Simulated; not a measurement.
# Scatterers in a linear Hg chain

Which defect blocks the current most, and in which spin?

Method: DFT PBE, plane waves, PAW; relaxation of a chain's period, in the first sound run; inputs show where later runs differ.

## (1) Starting point

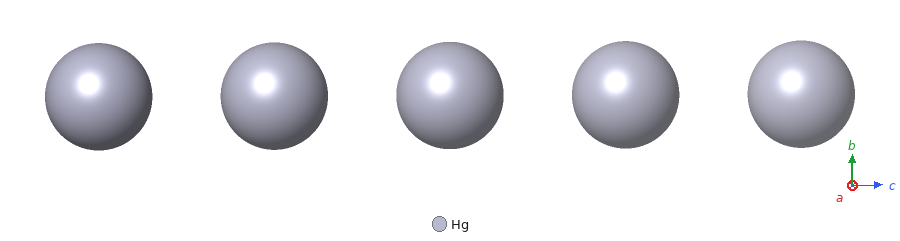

The cell as given, from the side, with the c axis across the page (mercury light grey). 1×1×4 cells are drawn. Some periodic images of atoms are drawn too.

The cell holds 1 atom: 1 Hg. Its edges and angles: a = 7.500 Å, b = 7.500 Å, c = 2.455 Å, α = 90.0°, β = 90.0°, γ = 90.0°. Vacuum lies along a and b. The structure's axis is c.

## (2) Relaxing the period

Band widths follow the bond lengths, so the chain is relaxed first. The atoms and the third cell vector are free; the box across stays fixed as vacuum. Moments are seeded so that a magnetic state can form if it lies lower. A Fermi-Dirac smearing is set since the result may be a metal. The pressure printed is a third of the stress's trace over the whole box, vacuum included; only the stress along the axis is relaxed.

Input file input.yaml:

```yaml
crystal:
  lattice:
    - [7.5, 0.0, 0.0]
    - [0.0, 7.5, 0.0]
    - [0.0, 0.0, 2.4552]
  atoms:
    - { symbol: Hg, position: [0.5, 0.5, 0.0], spin: 0.5 }
magnetization:
  spin_polarized: true
kpoints:
  mp_grid: { grid: [1, 1, 33] }
scf:
  occupations: { method: fermi_dirac, width: 0.05 }
hamiltonian:
  xc: pbe
relax:
  cell: { fix: [a, b, alpha, beta, gamma] }
  max_steps: 60
```

Run with:

```bash
dft run input.yaml --threads 4 --pin off --max-ram 8192MiB --backend cpu --events-out ev --progress --plain --runs-dir out
```

Numbers of over 12 decimals in the logs are rounded to 6 here.

What it wrote:

```text
Engine: dft, x86_64-unknown-linux-gnu
Pseudopotentials: kind: paw
Pseudopotential: Hg, paw, valence charge 20, recommended cutoff 420 eV (normal), Hg.paw
Functional definition: PBE
  parameter kappa = 0.804
  parameter beta = 0.066725
  exchange = pbe_x(kappa = kappa, mu = beta*pi^2/3)
  correlation = pbe_c(beta = beta)
Crystal: 1 atoms, lattice volume = 138.105 Å³
Basis set: ecut = 420 eV, 2681 PW (Γ), exchange–correlation on 108×108×36 points (8 copies of the dense FFT grid, shifted against one another)
Bands: 15, of which v1, the nominal top of the filled ones, is band 10 counted from 1 (9 counted from 0)
Symmetry: 16 space group operations
Space group: P4/mmm (ITA 123), of the structure as read, at distance tolerance 5.2e-5 Å
Magnetic group: BNS 123.339 (UNI 999), of the structure as read, at distance tolerance 5.2e-5 Å
k-points: 17 of 33
Non-local potential: Hg, projectors of the file, l = 0: 3, l = 1: 2, l = 2: 2, l = 3: 1
PAW form: soft (Blöchl's): semilocal exchange-correlation on the pseudo side does not see the compensation charge
PAW one-centre angular grid: Hg, 590 points (default); XC on 64 Gauss nodes
Initial density: superposition of atomic densities (neutral atoms: chi_scale 0, normalization atom)
Starting moments: Σ|m| = 0.5 μB on 1 of 1 site
Initial wavefunctions: pseudopotential atomic-orbital guess
Functional: x = pbe(κ = 0.804, μ = 0.219515), c = pbe(β = 0.066725)
iter 1 solved again at ethr=6.18e-4 eV; its pass at ethr=3.10e-3 eV (dr2=1.24e-1 eV) is discarded
SCF iter   1: F=—  HF=-13812.595797 eV  |F-HF|=—  |Δ(HF+E_count)|=         —  Δρ=1.46e-2 (↑1.46e-2 ↓8.35e-3)  dr2=1.28e-1  dr2_m=1.45e-1  M=0.061 μB ∫|m|=0.061 μB  β_m=0.30  ethr=6.18e-4  ⟨swp⟩=1.0  Hψ=3574  notcnv=0
preconditioner: auto → LDOS  [metal: Δε(μ)=0.043 eV  Ē_g=11.232 eV  σ=0.050 eV  W_gap=0.21  n_scr=20 (ndim 8)  ℏωp=10.9 eV  f_vac=0.724  D(μ)=1.50/eV (n_scr^D=8)]
spin=Collinear: LDOS preconditioning applied to the charge; magnetization (m = ρ↑ − ρ↓) channel mixes plain (no charge-response kernel on spin).
SCF iter   2: F=—  HF=-13812.588179 eV  |F-HF|=—  |Δ(HF+E_count)|=   7.62e-3  Δρ=9.18e-3 (↑9.18e-3 ↓7.10e-3)  dr2=3.24e-2  dr2_m=7.42e-2  M=0.053 μB ∫|m|=0.053 μB  β_m=0.30  ethr=6.18e-4  ⟨swp⟩=2.6  Hψ=831  notcnv=0
SCF iter   3: F=—  HF=-13812.592867 eV  |F-HF|=—  |Δ(HF+E_count)|=   4.69e-3  Δρ=5.83e-3 (↑5.43e-3 ↓5.83e-3)  dr2=5.18e-3  dr2_m=3.78e-2  M=0.047 μB ∫|m|=0.047 μB  β_m=0.30  ethr=1.62e-4  ⟨swp⟩=2.4  Hψ=981  notcnv=0  defer=9
SCF iter   4: F=—  HF=-13812.597776 eV  |F-HF|=—  |Δ(HF+E_count)|=   4.91e-3  Δρ=3.95e-3 (↑3.95e-3 ↓3.88e-3)  dr2=2.24e-4  dr2_m=1.93e-2  M=0.041 μB ∫|m|=0.041 μB  β_m=0.30  ethr=2.59e-5  ⟨swp⟩=2.8  Hψ=983  notcnv=0  defer=16
SCF iter   5: F=—  HF=-13812.600120 eV  |F-HF|=—  |Δ(HF+E_count)|=   2.34e-3  Δρ=2.80e-3 (↑2.79e-3 ↓2.80e-3)  dr2=1.04e-4  dr2_m=9.86e-3  M=0.037 μB ∫|m|=0.037 μB  β_m=0.30  ethr=1.12e-6  ⟨swp⟩=2.1  Hψ=796  notcnv=0  defer=16
SCF iter   6: F=—  HF=-13812.601417 eV  |F-HF|=—  |Δ(HF+E_count)|=   1.30e-3  Δρ=2.00e-3 (↑2.00e-3 ↓1.99e-3)  dr2=6.41e-6  dr2_m=5.04e-3  M=0.033 μB ∫|m|=0.034 μB  β_m=0.30  ethr=5.21e-7  ⟨swp⟩=2.0  Hψ=848  notcnv=0  defer=16
SCF iter   7: F=—  HF=-13812.601978 eV  |F-HF|=—  |Δ(HF+E_count)|=   5.61e-4  Δρ=1.43e-3 (↑1.42e-3 ↓1.43e-3)  dr2=2.15e-6  dr2_m=2.58e-3  M=0.031 μB ∫|m|=0.031 μB  β_m=0.30  ethr=3.20e-8  ⟨swp⟩=2.5  Hψ=779  notcnv=0  defer=16
Mixer restart at iter 7: flushing history
spin-set hold released at iteration 7 (site moments contracting): the magnetisation degrees of freedom join the quasi-Newton model from the next iteration; the mixer history was flushed
SCF iter   8: F=—  HF=-13812.602267 eV  |F-HF|=—  |Δ(HF+E_count)|=   2.89e-4  Δρ=1.02e-3 (↑1.02e-3 ↓1.02e-3)  dr2=1.26e-6  dr2_m=1.32e-3  M=0.028 μB ∫|m|=0.028 μB  β_m=0.65  ethr=1.08e-8  ⟨swp⟩=2.1  Hψ=746  notcnv=0  defer=16
SCF iter   9: F=—  HF=-13812.602588 eV  |F-HF|=—  |Δ(HF+E_count)|=   3.21e-4  Δρ=3.09e-5 (↑2.92e-5 ↓3.09e-5)  dr2=1.30e-7  dr2_m=1.13e-6  M=0.019 μB ∫|m|=0.021 μB  β_m=0.82  ethr=6.29e-9  ⟨swp⟩=3.1  Hψ=1028  notcnv=0  defer=16
SCF iter  10: F=—  HF=-13812.602546 eV  |F-HF|=—  |Δ(HF+E_count)|=   4.22e-5  Δρ=2.72e-5 (↑2.44e-5 ↓2.72e-5)  dr2=4.89e-8  dr2_m=8.34e-7  M=0.016 μB ∫|m|=0.017 μB  β_m=0.91  ethr=5.00e-10  ⟨swp⟩=5.0  Hψ=1686  notcnv=0
SCF iter  11: F=—  HF=-13812.602558 eV  |F-HF|=—  |Δ(HF+E_count)|=   1.23e-5  Δρ=2.09e-5 (↑2.09e-5 ↓1.62e-5)  dr2=2.86e-7  dr2_m=3.75e-7  M=0.010 μB ∫|m|=0.011 μB  β_m=0.96  ethr=2.45e-10  ⟨swp⟩=5.3  Hψ=1767  notcnv=0
SCF iter  12: F=—  HF=-13812.602567 eV  |F-HF|=—  |Δ(HF+E_count)|=   8.75e-6  Δρ=5.92e-6 (↑3.38e-6 ↓5.92e-6)  dr2=8.51e-8  dr2_m=1.09e-8  M=0.001 μB ∫|m|=0.001 μB  β_m=0.98  ethr=2.45e-10  ⟨swp⟩=2.1  Hψ=1996  notcnv=0
SCF iter  13: F=—  HF=-13812.602567 eV  |F-HF|=—  |Δ(HF+E_count)|=   4.40e-8  Δρ=1.30e-6 (↑1.30e-6 ↓8.91e-7)  dr2=5.45e-9  dr2_m=8.11e-10  M=0.000 μB ∫|m|=0.000 μB  β_m=0.99  ethr=2.45e-10  ⟨swp⟩=4.1  Hψ=1480  notcnv=0
SCF iter  14: F=—  HF=-13812.602567 eV  |F-HF|=—  |Δ(HF+E_count)|=   1.36e-8  Δρ=4.03e-7 (↑4.03e-7 ↓2.82e-7)  dr2=6.07e-10  dr2_m=6.80e-11  M=0.000 μB ∫|m|=0.000 μB  β_m=0.99  ethr=2.73e-11  ⟨swp⟩=3.6  Hψ=1220  notcnv=0
SCF iter  15: F=-13812.602567 eV  HF=-13812.602567 eV  |F-HF|=0.00e0  |Δ(HF+E_count)|=   1.77e-9  Δρ=4.93e-8 (↑4.93e-8 ↓3.99e-8)  dr2=5.42e-12  dr2_m=9.30e-13  M=0.000 μB ∫|m|=0.000 μB  ethr=3.04e-12  ⟨swp⟩=3.1  Hψ=1203  notcnv=0
WARN: the starting moments were not kept: the SCF closed with an absolute magnetisation of 1.7e-5 μB, where they sum to 0.5 μB in size (1 site). That is at most 0.1 of that sum. Measured as dr2_m measures the in/out step, that magnetisation stands 1.4e-11 eV from none, at or under the dr2_threshold of 1.0e-7 eV: it is no larger than a step whose dr2_m would equal this threshold. The system may hold no moment; this SC [...]
SCF 1 converged in 15 iterations: F = -13812.602567 eV  dr2 = 5.42e-12
  greatest PAW one-centre occupation: 1.000 electrons in one spin orbital (limit 2), on the Hg atom at site 0 (counted from 0), in its partial waves of l = 0
relax step   1: F+E_penalty+E_count = -13812.60256729 eV  Δ(F+E_penalty+E_count) = +0.000e0 eV  max|allowed force component| = 0.000e0 eV/Å  Δτ_max = 0.0000 Å  P = +3.180 GPa  Ω = 138.105 Å³  fix = [a, b, alpha, beta, gamma]  reactions: a -0.022, b -0.022 GPa  (15 SCF iters, dr2 threshold 1.00e-7 eV, accepted)
Crystal: 1 atoms, lattice volume = 144.838 Å³
[...]
relax step  14: F+E_penalty+E_count = -13813.33089277 eV  Δ(F+E_penalty+E_count) = -2.098e-3 eV  max|allowed force component| = 0.000e0 eV/Å  Δτ_max = 0.0000 Å  P = -0.040 GPa  Ω = 192.842 Å³  fix = [a, b, alpha, beta, gamma]  reactions: a -0.090, b -0.090 GPa  stress off target by 6.13e-2 GPa on what of the cell is left free  SCF on the basis re-selected at this cell (its energy is not comparable with the rows above)  (13 SCF iters)
relax step  15: F+E_penalty+E_count = -13813.33148760 eV  Δ(F+E_penalty+E_count) = -5.948e-4 eV  max|allowed force component| = 0.000e0 eV/Å  Δτ_max = 0.0000 Å  P = -0.048 GPa  Ω = 195.180 Å³  energy of the carried Pulay correction = -9.508e-5 eV  fix = [a, b, alpha, beta, gamma]  reactions: a -0.089, b -0.089 GPa  (6 SCF iters, dr2 threshold 9.40e-9 eV, accepted)
relax step  16: F+E_penalty+E_count = -13813.33174074 eV  Δ(F+E_penalty+E_count) = -2.531e-4 eV  max|allowed force component| = 0.000e0 eV/Å  Δτ_max = 0.0000 Å  P = -0.057 GPa  Ω = 198.129 Å³  energy of the carried Pulay correction = -2.125e-4 eV  fix = [a, b, alpha, beta, gamma]  reactions: a -0.088, b -0.088 GPa  (6 SCF iters, accepted)
relax step  17: F+E_penalty+E_count = -13813.33173029 eV  Δ(F+E_penalty+E_count) = +1.045e-5 eV  max|allowed force component| = 0.000e0 eV/Å  Δτ_max = 0.0000 Å  P = -0.058 GPa  Ω = 198.924 Å³  energy of the carried Pulay correction = -2.436e-4 eV  fix = [a, b, alpha, beta, gamma]  reactions: a -0.088, b -0.088 GPa  (6 SCF iters, accepted)
iter 1 solved again at ethr=1.82e-8 eV; its pass at ethr=3.10e-3 eV (dr2=3.64e-6 eV) is discarded
SCF iter   1: F=—  HF=-13813.329487 eV  |F-HF|=—  |Δ(HF+E_count)|=         —  Δρ=6.09e-5 (↑6.09e-5 ↓6.09e-5)  dr2=1.37e-6  dr2_m=1.92e-13  M=0.000 μB ∫|m|=0.000 μB  β_m=0.30  ethr=1.82e-8  ⟨swp⟩=4.0  Hψ=4144  notcnv=0
preconditioner: auto → none  [insulator: Δε(μ)=3.196 eV  Ē_g=9.738 eV  σ=0.050 eV  W_gap=1.00  n_scr=14 (ndim 8)  ℏωp=9.1 eV  f_vac=0.733  D(μ)=0.00/eV (n_scr^D=0)  ε∞_Penn≈1.9]
SCF iter   2: F=—  HF=-13813.330629 eV  |F-HF|=—  |Δ(HF+E_count)|=   1.14e-3  Δρ=4.24e-5 (↑4.24e-5 ↓4.24e-5)  dr2=4.79e-7  dr2_m=8.89e-14  M=0.000 μB ∫|m|=0.000 μB  β_m=0.48  ethr=6.84e-9  ⟨swp⟩=2.0  Hψ=842  notcnv=0
SCF iter   3: F=—  HF=-13813.331732 eV  |F-HF|=—  |Δ(HF+E_count)|=   1.10e-3  Δρ=1.22e-5 (↑1.22e-5 ↓1.22e-5)  dr2=7.97e-8  dr2_m=1.45e-14  M=0.000 μB ∫|m|=0.000 μB  β_m=0.64  ethr=2.40e-9  ⟨swp⟩=3.0  Hψ=912  notcnv=0
SCF iter   4: F=—  HF=-13813.331833 eV  |F-HF|=—  |Δ(HF+E_count)|=   1.01e-4  Δρ=3.42e-6 (↑3.42e-6 ↓3.42e-6)  dr2=2.85e-8  dr2_m=9.35e-16  M=0.000 μB ∫|m|=0.000 μB  β_m=0.82  ethr=3.98e-10  ⟨swp⟩=3.0  Hψ=912  notcnv=0
SCF iter   5: F=—  HF=-13813.331864 eV  |F-HF|=—  |Δ(HF+E_count)|=   3.04e-5  Δρ=4.53e-7 (↑4.53e-7 ↓4.53e-7)  dr2=4.05e-9  dr2_m=3.39e-17  M=0.000 μB ∫|m|=0.000 μB  β_m=0.79  ethr=1.43e-10  ⟨swp⟩=3.0  Hψ=912  notcnv=0
SCF iter   6: F=—  HF=-13813.331864 eV  |F-HF|=—  |Δ(HF+E_count)|=   1.34e-7  Δρ=1.02e-7 (↑1.02e-7 ↓1.02e-7)  dr2=2.12e-10  dr2_m=5.46e-18  M=0.000 μB ∫|m|=0.000 μB  β_m=0.89  ethr=2.02e-11  ⟨swp⟩=2.0  Hψ=672  notcnv=0
SCF iter   7: F=—  HF=-13813.331945 eV  |F-HF|=—  |Δ(HF+E_count)|=   8.10e-5  Δρ=3.60e-7 (↑3.60e-7 ↓3.60e-7)  dr2=2.92e-9  dr2_m=1.77e-19  M=0.000 μB ∫|m|=0.000 μB  β_m=0.89  ethr=1.06e-12  ⟨swp⟩=4.0  Hψ=986  notcnv=0
SCF iter   8: F=—  HF=-13813.331945 eV  |F-HF|=—  |Δ(HF+E_count)|=  2.76e-10  Δρ=3.46e-7 (↑3.46e-7 ↓3.46e-7)  dr2=2.68e-9  dr2_m=1.90e-19  M=0.000 μB ∫|m|=0.000 μB  β_m=0.94  ethr=1.06e-12  ⟨swp⟩=1.7  Hψ=534  notcnv=0
SCF iter   9: F=—  HF=-13813.331945 eV  |F-HF|=—  |Δ(HF+E_count)|=  9.66e-10  Δρ=2.61e-7 (↑2.61e-7 ↓2.61e-7)  dr2=1.50e-9  dr2_m=1.59e-19  M=0.000 μB ∫|m|=0.000 μB  β_m=0.97  ethr=1.06e-12  ⟨swp⟩=2.3  Hψ=702  notcnv=0
SCF iter  10: F=—  HF=-13813.331945 eV  |F-HF|=—  |Δ(HF+E_count)|=  7.77e-10  Δρ=2.22e-7 (↑2.22e-7 ↓2.22e-7)  dr2=1.13e-9  dr2_m=5.35e-20  M=0.000 μB ∫|m|=0.000 μB  β_m=0.99  ethr=1.06e-12  ⟨swp⟩=2.0  Hψ=544  notcnv=0
SCF iter  11: F=—  HF=-13813.331945 eV  |F-HF|=—  |Δ(HF+E_count)|=   1.00e-9  Δρ=6.54e-8 (↑6.54e-8 ↓6.54e-8)  dr2=9.80e-11  dr2_m=1.58e-21  M=0.000 μB ∫|m|=0.000 μB  β_m=0.99  ethr=1.06e-12  ⟨swp⟩=2.0  Hψ=714  notcnv=0
SCF iter  12: F=-13813.331945 eV  HF=-13813.331945 eV  |F-HF|=1.82e-12  |Δ(HF+E_count)|=  9.64e-11  Δρ=1.19e-8 (↑1.19e-8 ↓1.19e-8)  dr2=3.17e-12  dr2_m=1.43e-22  M=0.000 μB ∫|m|=0.000 μB  ethr=1.00e-12  ⟨swp⟩=4.0  Hψ=2052  notcnv=0
the starting moments were not kept: the SCF closed with an absolute magnetisation of 3.3e-12 μB, where they sum to 0.5 μB in size (1 site). That is at most 0.1 of that sum. Measured as dr2_m measures the in/out step, that magnetisation stands 0 eV from none, at or under the dr2_threshold of 1.0e-11 eV: it is no larger than a step whose dr2_m would equal this threshold.
SCF 18 converged in 12 iterations: F = -13813.331945 eV  dr2 = 3.17e-12
relax step  18: F+E_penalty+E_count = -13813.33194507 eV  Δ(F+E_penalty+E_count) = -2.148e-4 eV  max|allowed force component| = 0.000e0 eV/Å  Δτ_max = 0.0000 Å  P = -0.059 GPa  Ω = 198.924 Å³  fix = [a, b, alpha, beta, gamma]  reactions: a -0.089, b -0.089 GPa  stress off target by 7.91e-4 GPa on what of the cell is left free  SCF on the basis re-selected at this cell (its energy is not comparable with the rows above)  (12 SCF iters)
basis re-selected at this cell: Δ(F+E_penalty+E_count) = -2.148e-4 eV, ΔP = -0.001 GPa vs the last step (what re-selecting the basis moved, of the pressure what is left beyond the Pulay correction that the steps carried, after the strain that the cell walked since its last selection, with what the two solves' SCF thresholds leave and, on support functions, any second-order correction that the steps lacked; it is no measure of the basis error at this ecutwfc). This SCF's stress stands 7.91e-4 GPa from its target on what of the cell is left free (relax.cell.stress_tol is 5.00e-2 GPa) and its largest allowed force component is 0.00e0 eV/Å (relax.f_tol is 1.00e-2 eV/Å): [rest of the remark cut]
SCF converged after 12 iterations
Magnetization: 0.0000 μB (10.0000 up, 10.0000 down)
Absolute magnetization: 0.0000 μB (∫|ρ↑−ρ↓|, with the PAW one-centre terms)
Spin contamination: 0.0000 ħ² per cell (⟨S²⟩ above its minimum at these occupations)
Per-site moments (μB) at R_I (Å): [(-5.74553031223387e-13, 1.458775)]
Free energy (F): -13813.331945 eV
Harris-Foulkes:  -13813.331945 eV  (|F-HF|=1.82e-12)
Internal energy: -13813.331945 eV  (E = F + TS)
E sigma→0 (E₀):  -13813.331945 eV
Fermi energy:    -1.770724 eV
--- Per-component energies (eV) ---
  E_band       = -703.959911
  E_kinetic    = 605.384738
  E_local      = -5778.315316  (includes V_loc(G=0)·N_el)
  E_nonlocal   = 73.145981
  E_hartree    = 2551.592903
  E_xc         = -219.689040
  E_vxc        = -260.956048  (∫ρ·V_xc dr)
  E_paw        = -9946.596143  (= ΣΔE_a)
  E_vpaw       = -446.405848  (= ΣTr[D̂ρ^β])
  E_aug_tail   = 0.000928  (compensation charges beyond the density's cutoff)
  E_ewald      = -1098.855996
  E_smearing   = -0.000000  (= −TS)
  E_closure    = 0.000000  (closes the sum)
  Σ components = -13813.331945   (vs F -13813.331945, Δ=0.00e0)
--- Forces (eV/Å), atoms counted from 1 ---
  atom   1  Hg     0.00000000     0.00000000     0.00000000
  max |Σ_I F_I| component: 5.05e-29 eV/Å
--- Stress (GPa, compression-positive) ---
       -0.088758       0.000000       0.000000
        0.000000      -0.088758       0.000000
        0.000000       0.000000      -0.000791
  P = ⅓ Tr σ = -0.0594 GPa (-0.594 kbar)
--- Relaxed structure (15 steps of the walk, 15 accepted, 3 SCFs on fresh bases) ---
  F+E_penalty+E_count = -13813.33194507 eV   max|allowed force component| = 0.000e0 eV/Å   (the final SCF, on the basis selected at the relaxed cell)
  cell:  # Å, volume = 198.9238 Å³
    - [7.5, 0.0, 0.0]
    - [0.0, 7.5, 0.0]
    - [0.0, 0.0, 3.536424]
  atoms:
    - { symbol: Hg, position: [0.5, 0.5, 0.0] }
```

The job ended after 20 s (4 threads of Intel Xeon Platinum 8259CL at 2.50GHz (Skylake/Cascade Lake), shared host; peak memory 0.53 GiB; 73 s of CPU time).

Step by step:

```tsv
step	energy less that of the first step (eV)	largest force component (eV/Å)	pressure (GPa)	volume (Å³)
1	0.0000	0.0000	3.18	138.10
2	-0.2904	0.0000	1.63	144.84
3	-0.4598	0.0000	1.02	151.57
4	-0.5712	0.0000	0.60	158.48
5	-0.6316	0.0000	0.19	165.38
6	-0.6432	0.0000	-0.12	170.24
7	-0.6433	0.0000	-0.10	169.94
8*	-0.6770	0.0000	0.23	169.94
9	-0.6979	0.0000	0.13	174.58
10	-0.7160	0.0000	0.04	181.32
11	-0.7247	0.0000	-0.02	188.22
12	-0.7262	0.0000	-0.06	192.37
13	-0.7262	0.0000	-0.06	192.84
14*	-0.7283	0.0000	-0.04	192.84
15	-0.7289	0.0000	-0.05	195.18
16	-0.7292	0.0000	-0.06	198.13
17	-0.7292	0.0000	-0.06	198.92
18*	-0.7294	0.0000	-0.06	198.92
```

Relaxation steps marked * repeat the geometry before them on a plane-wave basis chosen anew for their cell, so energy and pressure can jump there.

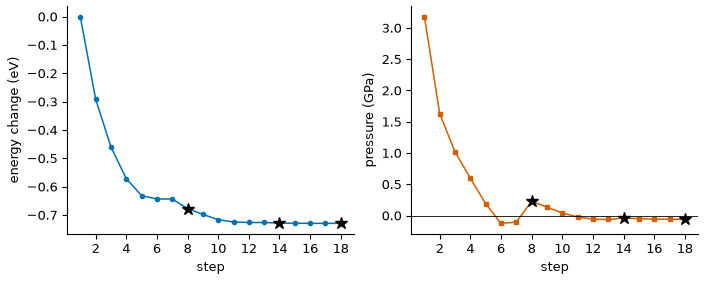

Energy and pressure along the relaxation. Stars mark steps on a basis chosen anew.

```tsv
cell as run	before	after	change
c (Å)	2.455	3.536	+44.0 %
```

The relaxed structure:

```xyz
1
Lattice="7.5000 0.0000 0.0000 0.0000 7.5000 0.0000 0.0000 0.0000 3.5364" Properties=species:S:1:pos:R:3
Hg    3.7500    3.7500    0.0000
```

Numbers from this step:

```yaml
cell_length_along_the_wire: 3.536 Å
```

The cell's length comes to 3.536 Å with no moment. That is +44 % against the start, more than a small adjustment.

The cell grew by 44.0 % in its periodic edges.

[end of part 1 of 3]

[Logs are printed without paths, hosts, clocks, repeated set-up lines and the standing remarks that a program may print on its own settings, such as how far it seeks lower states.]

[Hosts, paths, dates, database ids (printed as entryN), source tags and the programs' standing remarks are cut or masked in the printed files.]
